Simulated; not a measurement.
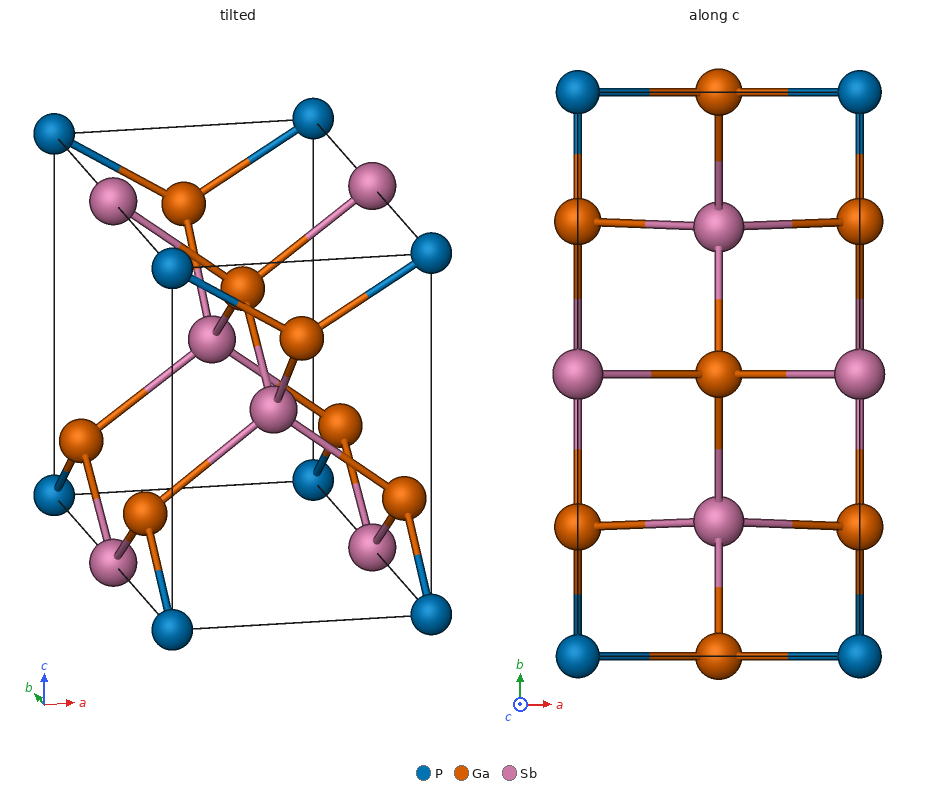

Ball-and-stick representation of a periodic structure, projected slightly off an axis and along the c axis. One conventional unit cell is framed, with atoms on its boundary repeated.

Ga4Sb3P, space group Pmm2 (No. 25), a = 4.22 Å, b = 8.44 Å, c = 5.94 Å, α = 90.00°, β = 90.00°, γ = 90.00°.

The numbers come from difference of finished runs, DFT, HSE06, plane waves, PAW, using a plane-wave cutoff of 420 eV.

**Metal or not?**

A semiconductor at this level, with a gap of 0.71 eV.

Starting structure: a structure type filled with these elements by a generator (whether the compound takes this form wasn't checked). Earlier steps of the study, as a rule a relaxation of our own, may have changed the cell and positions, so they can lie some per cent off the listed ones. It was run through an electronic-structure code as a DFT input.
